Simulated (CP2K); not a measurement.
# One shape, several levels: singlet CH6AlOSi+

Aim: a comparison of 6 runs (B3LYP/6-31G*, PBE/TZV2P-MOLOPT-PBE-GTH, PBE0/TZV2P-MOLOPT-PBE0-GTH, AM1, PM3, PM6) of singlet CH6AlOSi+. 

The results are computed with CP2K 2026.2.

4 further runs of the same task are left out: 1 that didn't finish, 3 set aside as unsound or not needed. Runs told in other sessions of the task aren't counted.

### Step 1. The system as given

The species is CH6AlOSi+ (10 atoms), meant as a singlet with charge +1. SMILES of the parent species: `[CH3][Al][O][SiH3]`. Geometry: relaxed at PBE0-D4/def2-TZVP. This is one conformer, not always the lowest. That shape belongs to the parent species and isn't relaxed for this state.

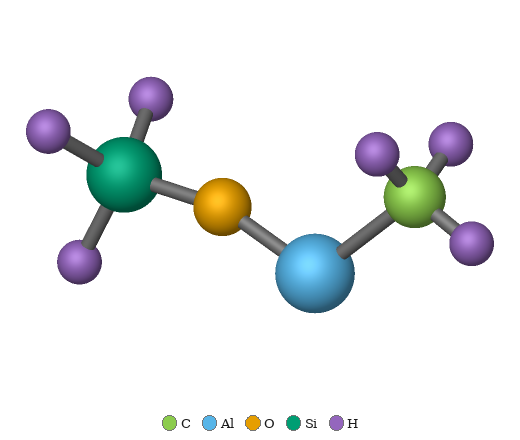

Viewed from a chosen angle; carbon green, aluminium blue, oxygen amber, silicon teal, hydrogen purple.

### Step 2. The energy at B3LYP/6-31G(d) (spherical functions) (run 1)

File molecule.xyz:

```xyz
10

C      0.243800     1.981800    -1.341400
Al     1.086500     0.300600    -0.766100
O      0.194200    -0.660700     0.309100
Si    -0.287900    -1.859400     1.294000
H     -0.701000     1.751800    -1.844500
H      0.014800     2.586100    -0.457700
H      0.869800     2.566000    -2.016900
H      0.686800    -2.984600     1.283800
H     -1.611000    -2.377800     0.854700
H     -0.413000    -1.355000     2.687900
```

File calc.inp:

```
&global
 project calc
 run_type ENERGY
 print_level MEDIUM
&end global

&force_eval
 method Quickstep
 &dft
  basis_set_file_name ./6_31gs.basis
  potential_file_name POTENTIAL
  charge 1
  multiplicity 1
  ! Quickstep
  &qs
   method GAPW
   eps_default 1.0E-10
  &end qs
  ! real-space grids
  &mgrid
   cutoff 280
   rel_cutoff 50
   ngrids 4
  &end mgrid
  ! cluster boundary conditions
  &poisson
   periodic NONE
   poisson_solver MULTIPOLE
  &end poisson
  &scf
   scf_guess ATOMIC
   eps_scf 1.0E-07
   max_scf 80
   added_mos 3
   &diagonalization
    algorithm STANDARD
   &end diagonalization
   &mixing
    method DIRECT_P_MIXING
    alpha 0.4
   &end mixing
  &end scf
  ! exchange and correlation
  &xc
   &xc_functional
    &hyb_gga_xc_b3lyp
    &end hyb_gga_xc_b3lyp
   &end xc_functional
   &hf
    fraction 0.2
    &screening
     eps_schwarz 1.0E-10
     screen_on_initial_p F
    &end screening
    &interaction_potential
     potential_type COULOMB
    &end interaction_potential
    &memory
     max_memory 1050
    &end memory
   &end hf
  &end xc
  &print
   &moments
    periodic F
    reference COM
    max_moment 1
   &end moments
   &mo ON
    energies T
    occupation_numbers T
    ndigits 6
    &each
     qs_scf 0
    &end each
    add_last NUMERIC
   &end mo
   &lowdin ON
   &end lowdin
   &hirshfeld OFF
   &end hirshfeld
  &end print
 &end dft
 ! atoms, cell and kinds
 &subsys
  ! vacuum box
  &cell
   abc [angstrom] 9.7 12.6 11.7
   periodic NONE
  &end cell
  &topology
   coord_file_name molecule.xyz
   coord_file_format XYZ
   &center_coordinates
   &end center_coordinates
  &end topology
  &kind C
   basis_set 6-31Gs
   potential ALL
   lebedev_grid 194
   radial_grid 100
  &end kind
  &kind Al
   basis_set 6-31Gs
   potential ALL
   lebedev_grid 194
   radial_grid 100
  &end kind
  &kind O
   basis_set 6-31Gs
   potential ALL
   lebedev_grid 194
   radial_grid 100
  &end kind
  &kind Si
   basis_set 6-31Gs
   potential ALL
   lebedev_grid 194
   radial_grid 100
  &end kind
  &kind H
   basis_set 6-31Gs
   potential ALL
   lebedev_grid 194
   radial_grid 100
  &end kind
 &end subsys
&end force_eval
```

On the command line:

```console
$ OMP_NUM_THREADS=1 cp2k.psmp -i calc.inp > calc.out 2>&1
```

Standard output:

```text
CP2K| version string:                                       CP2K version 2026.2
[...]
 GLOBAL| Method name                                                        CP2K
[...]
 GLOBAL| Run type                                                         ENERGY
[...]
 DFT| Spin restricted Kohn-Sham (RKS) calculation                            RKS
 DFT| Multiplicity                                                             1
[...]
 DFT| Charge                                                                   1
[...]
 FUNCTIONAL| HYB_GGA_XC_B3LYP:
[...]
 QS| Method:                                                                GAPW
[...]
 QS| Density cutoff [a.u.]:                                                140.0
[...]
 QS| Relative density cutoff [a.u.]:                                        25.0
[...]
                             - Atoms:                                         10
[...]
                             - Spherical basis functions:                     76
[...]
 Number of electrons:                                                         46
[...]
     1 P_Mix/Diag. 0.40E+00    6.8     0.51678612      -641.0020560043 -6.41E+02
[...]
    17 DIIS/Diag.  0.31E-07    1.7     0.00000003      -648.6451636196 -9.09E-13
  *** SCF run converged in    17 steps ***
[...]
  Overlap energy of the core charge distribution:               0.00000256188812
  Self energy of the core charge distribution:               -342.08838408883122
  Core Hamiltonian energy:                                   -305.66366057504297
  Hartree energy:                                              98.59040426795336
  Exchange-correlation energy:                                -14.52184141009722
  Hartree-Fock Exchange energy:                               -10.77123236295418
[...]
 ENERGY| Total FORCE_EVAL ( QS ) energy [hartree]           -648.645163619554069
[...]
```

Wall time 35 s (1 thread of Arm Neoverse V2, shared host); peak memory 0.72 GiB.

### Step 3. The energy at PBE/TZV2P-MOLOPT-PBE-GTH (core potential) (run 2)

File molecule.inp:

```
&GLOBAL
  PROJECT molecule
  RUN_TYPE ENERGY
  PRINT_LEVEL MEDIUM
&END GLOBAL

&FORCE_EVAL
  METHOD QS
  &DFT
    BASIS_SET_FILE_NAME BASIS_MOLOPT_UZH
    POTENTIAL_FILE_NAME POTENTIAL_UZH
    CHARGE 1
    MULTIPLICITY 1
    &QS
      METHOD GPW
      EPS_DEFAULT 1.0E-10
    &END QS
    ! real-space grids
    &MGRID
      CUTOFF 400
      REL_CUTOFF 50
      NGRIDS 4
    &END MGRID
    &POISSON
      PERIODIC NONE
      POISSON_SOLVER MULTIPOLE
    &END POISSON
    ! SCF settings
    &SCF
      SCF_GUESS ATOMIC
      EPS_SCF 1.0E-06
      MAX_SCF 100
      ADDED_MOS 3
      &DIAGONALIZATION
        ALGORITHM STANDARD
      &END DIAGONALIZATION
      &MIXING
        METHOD BROYDEN_MIXING
        ALPHA 0.3
        NBUFFER 8
      &END MIXING
    &END SCF
    &XC
      &XC_FUNCTIONAL PBE
      &END XC_FUNCTIONAL
    &END XC
    &PRINT
      &MOMENTS
        PERIODIC F
        REFERENCE COM
        MAX_MOMENT 1
      &END MOMENTS
      &MO ON
        ENERGIES T
        OCCUPATION_NUMBERS T
        NDIGITS 6
        &EACH
          QS_SCF 0
        &END EACH
        ADD_LAST NUMERIC
      &END MO
      &HIRSHFELD OFF
      &END HIRSHFELD
    &END PRINT
  &END DFT
  ! structure
  &SUBSYS
    ! vacuum box
    &CELL
      ABC [angstrom] 9.7 12.6 11.7
      PERIODIC NONE
    &END CELL
    &COORD
      C      5.356050     8.481050     4.173100
      Al     6.198750     6.799850     4.748400
      O      5.306450     5.838550     5.823600
      Si     4.824350     4.639850     6.808500
      H      4.411250     8.251050     3.670000
      H      5.127050     9.085350     5.056800
      H      5.982050     9.065250     3.497600
      H      5.799050     3.514650     6.798300
      H      3.501250     4.121450     6.369200
      H      4.699250     5.144250     8.202400
    &END COORD
    &KIND C
      BASIS_SET TZV2P-MOLOPT-PBE-GTH-q4
      POTENTIAL GTH-PBE-q4
    &END KIND
    &KIND Al
      BASIS_SET TZV2P-MOLOPT-PBE-GTH-q3
      POTENTIAL GTH-PBE-q3
    &END KIND
    &KIND O
      BASIS_SET TZV2P-MOLOPT-PBE-GTH-q6
      POTENTIAL GTH-PBE-q6
    &END KIND
    &KIND Si
      BASIS_SET TZV2P-MOLOPT-PBE-GTH-q4
      POTENTIAL GTH-PBE-q4
    &END KIND
    &KIND H
      BASIS_SET TZV2P-MOLOPT-PBE-GTH-q1
      POTENTIAL GTH-PBE-q1
    &END KIND
  &END SUBSYS
&END FORCE_EVAL
```

On the command line:

```console
$ OMP_NUM_THREADS=1 cp2k.psmp -i molecule.inp > molecule.out 2>&1
```

Standard output:

```text
CP2K| version string:                                       CP2K version 2026.2
[...]
 GLOBAL| Method name                                                        CP2K
[...]
 GLOBAL| Run type                                                         ENERGY
[...]
 DFT| Spin restricted Kohn-Sham (RKS) calculation                            RKS
 DFT| Multiplicity                                                             1
[...]
 DFT| Charge                                                                   1
[...]
 FUNCTIONAL| PBE:
 QS| Method:                                                                 GPW
[...]
 QS| Density cutoff [a.u.]:                                                200.0
[...]
 QS| Relative density cutoff [a.u.]:                                        25.0
[...]
                             - Atoms:                                         10
[...]
                             - Spherical basis functions:                    200
[...]
 Number of electrons:                                                         22
[...]
     1 NoMix/Diag. 0.30E+00    2.1     1.76279849       -30.0451416880 -3.00E+01
[...]
    27 Broy./Diag. 0.30E+00    2.4     0.00000053       -31.0040820407 -1.12E-07
  *** SCF run converged in    27 steps ***
[...]
  Overlap energy of the core charge distribution:               0.00000091773981
  Self energy of the core charge distribution:                -79.21137432047145
  Core Hamiltonian energy:                                     22.19133780503751
  Hartree energy:                                              35.13378688176723
  Exchange-correlation energy:                                 -9.11783332477595
  Total energy:                                               -31.00408204070286
[...]
 ENERGY| Total FORCE_EVAL ( QS ) energy [hartree]            -31.004082040702858
[...]
```

Run time: 65 s. Hardware: 1 thread of Arm Neoverse V2, shared host; peak memory 1.9 GiB.

Runs 3 to 5 aren't shown in full; the table further down has their settings and results.

### Step 4. The energy at PM6 (run 6)

File job.inp:

```
&GLOBAL
   PROJECT job
   RUN_TYPE ENERGY
   PRINT_LEVEL MEDIUM
&END GLOBAL

&FORCE_EVAL
   METHOD QS
   &DFT
      CHARGE 1
      MULTIPLICITY 1
      &QS
         METHOD PM6
         EPS_DEFAULT 1.0E-10
         &SE
            &COULOMB
               CUTOFF [angstrom] 50
               RC_RANGE [angstrom] 0
            &END COULOMB
            &EXCHANGE
               CUTOFF [angstrom] 50
               RC_RANGE [angstrom] 0
            &END EXCHANGE
         &END SE
      &END QS
      &POISSON
         PERIODIC NONE
         POISSON_SOLVER ANALYTIC
      &END POISSON
      &SCF
         SCF_GUESS ATOMIC
         EPS_SCF 1.0E-07
         MAX_SCF 150
         ADDED_MOS 2
         &DIAGONALIZATION
            ALGORITHM STANDARD
         &END DIAGONALIZATION
         &MIXING
            METHOD DIRECT_P_MIXING
            ALPHA 0.4
         &END MIXING
      &END SCF
      &PRINT
         &MOMENTS
            PERIODIC F
            REFERENCE COM
            MAX_MOMENT 1
         &END MOMENTS
         &MO ON
            ENERGIES T
            OCCUPATION_NUMBERS T
            NDIGITS 6
            &EACH
               QS_SCF 0
            &END EACH
            ADD_LAST NUMERIC
         &END MO
         &HIRSHFELD OFF
         &END HIRSHFELD
      &END PRINT
   &END DFT
   &SUBSYS
      &CELL
         ABC [angstrom] 10.7 13.6 12.7
         PERIODIC NONE
      &END CELL
      &COORD
         SCALED T
         C    0.54729439   0.66037132   0.36796063
         Al   0.62605140   0.53675368   0.41325984
         O    0.54265888   0.46606985   0.49792126
         Si   0.49760280   0.37793015   0.57547244
         H    0.45899533   0.64345956   0.32834646
         H    0.52589252   0.70480515   0.43754331
         H    0.60579907   0.70332721   0.31477165
         H    0.58869626   0.29519485   0.57466929
         H    0.37394860   0.33981250   0.54088189
         H    0.48591121   0.41501838   0.68522835
      &END COORD
   &END SUBSYS
&END FORCE_EVAL
```

On the command line:

```console
$ OMP_NUM_THREADS=1 cp2k.psmp -i job.inp -o job.out
```

Standard output:

```text
CP2K| version string:                                       CP2K version 2026.2
[...]
 GLOBAL| Method name                                                        CP2K
[...]
 GLOBAL| Run type                                                         ENERGY
[...]
                             - Atoms:                                         10
[...]
                             - Spherical basis functions:                     32
[...]
 Number of electrons:                                                         22
[...]
     1 P_Mix/Diag. 0.40E+00    0.0     1.01942665       -17.3190805843 -1.73E+01
[...]
    21 DIIS/Diag.  0.38E-07    0.0     0.00000008       -22.5566064270 -1.14E-13
  *** SCF run converged in    21 steps ***
  Core-core repulsion energy [eV]:                           1093.53719912888300
  Core Hamiltonian energy [eV]:                              -993.93579528620876
  Two-electron integral energy [eV]:                        -1426.79575965784466
  Electronic energy [eV]:                                   -1707.33367511513120
  Total energy [eV]:                                         -613.79647598624808
  Atomic reference energy [eV]:                               617.99743770553107
  Heat of formation [kcal/mol]:                                96.87648634300980
[...]
 SE_DIPOLE| Moment [Debye]         -5.12305541      -3.97477493       5.21358199
 SE_DIPOLE| Derivative [a.u.]       0.00000000       0.00000000       0.00000000
 ENERGY| Total FORCE_EVAL ( QS ) energy [hartree]            -22.556606426995820
[...]
```

It took 0.26 s on 1 thread of Arm Neoverse V2, shared host.

### Step 5. All runs side by side

```csv
run,level,core potential,scheme,energy (Eh),HOMO energy (eV),LUMO energy (eV),HOMO–LUMO gap (eV),wall time
1,B3LYP/6-31G* (spherical functions),none,GAPW,-648.645164,-12.63,-9.57,3.06,35 s
2,PBE/TZV2P-MOLOPT-PBE-GTH (core potential),GTH-PBE,GPW,-31.004082,-11.58,-10.07,1.51,65 s
3,PBE0/TZV2P-MOLOPT-PBE0-GTH (core potential),GTH-PBE0,GPW,-31.007657,-12.80,-9.41,3.39,64 s
4,AM1,–,–,-24.140789,-14.91,–,–,0.24 s
5,PM3,–,–,-22.804487,-13.99,–,–,0.24 s
6,PM6,–,–,-22.556606,-14.00,-6.85,7.15,0.26 s
```

### Step 6. Summary of results

```
                quantity          value
     run 6: total energy   -22.55661 Eh
      run 6: HOMO energy      -14.00 eV
      run 6: LUMO energy       -6.85 eV
    run 6: HOMO–LUMO gap        7.15 eV
run 6: heat of formation  96.9 kcal/mol
```

In words: Over runs 1, 2, 3, 6 the HOMO–LUMO gap runs from 1.51 eV (PBE/TZV2P-MOLOPT-PBE-GTH) to 7.15 eV (PM6). The two ends differ in method and basis and Hamiltonian and core potential. Totals of different functionals can't be ranked against each other. Some runs of one species differ in core potentials or relativity; totals across that change don't compare. Force-field and semi-empirical energies have zeros of their own, so their totals don't compare. All runs together took 2.7 min, the longest 65 s.
